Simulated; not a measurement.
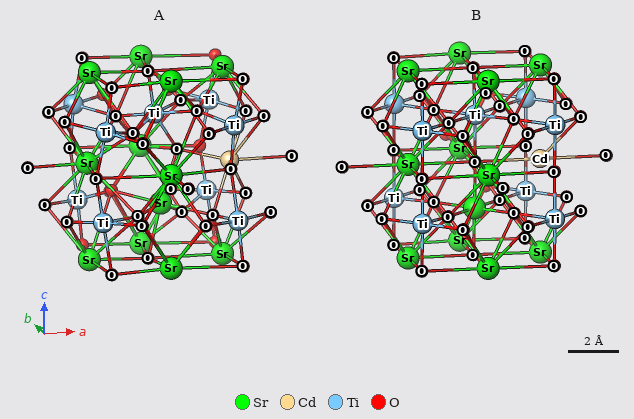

Two geometries of a defect cell of composition Sr₈CdTi₇O₂₄, drawn at one scale. One is the start of a relaxation, the other its converged end. The picture is a ball-and-stick view of the atoms within 5.8 Å of the atom that moves most (axes of the larger cell on standard axes (2 times the calculation's cell) (origin shifted)), seen slightly off an axis.

Level of theory: DFT, PBEsol, PAW, plane waves. Settings: plane-wave cutoff 420 eV; k-point mesh 1 × 1 × 1; mesh shifted by (0.25, 0.25, 0.25); collinear spin; atoms relaxed in a fixed cell; force threshold 0.03 eV/Å; at most 80 steps.

> Which geometry has the lower energy?

Structure A is the relaxed one. After 18 geometry steps the energy has fallen by 6.146 eV per cell of the calculation. The largest force component goes from 6.3 to 0.019 eV/Å. An O atom moves most: 1.06 Å along [2 1 1]. By element the largest moves are O 1.06 Å, Cd 0.30 Å, Sr 0.24 Å, Ti 0.18 Å. The lattice vectors keep their values. Some distances before and after: O–Sr 2.787 → 3.891 Å, O–Sr 2.759 → 3.537 Å, O–Sr 2.770 → 3.522 Å, O–Sr 2.737 → 3.318 Å. Bonds break, among them: O–Sr (2.79 → 3.89 Å). Bond angles that change, for instance: Sr–O–Ti 178.9° → 122.2°, Sr–O–Ti 179.2° → 138.9°, Sr–O–Ti 178.4° → 138.9°.

Limits of the set-up: the periodic images lie only 7.8 Å apart, so the values are limited by the cell's size.

Run time: the PBEsol relaxation behind this (40 atoms in its input) took 2.4 min (wall time) on 7 threads of Arm Neoverse V2. The command was `dft run in.yaml --threads 7 --pin off --max-ram 13300MiB --runs-dir r --events-out ev --progress --plain`. The host was shared with other jobs. The program was a development build.
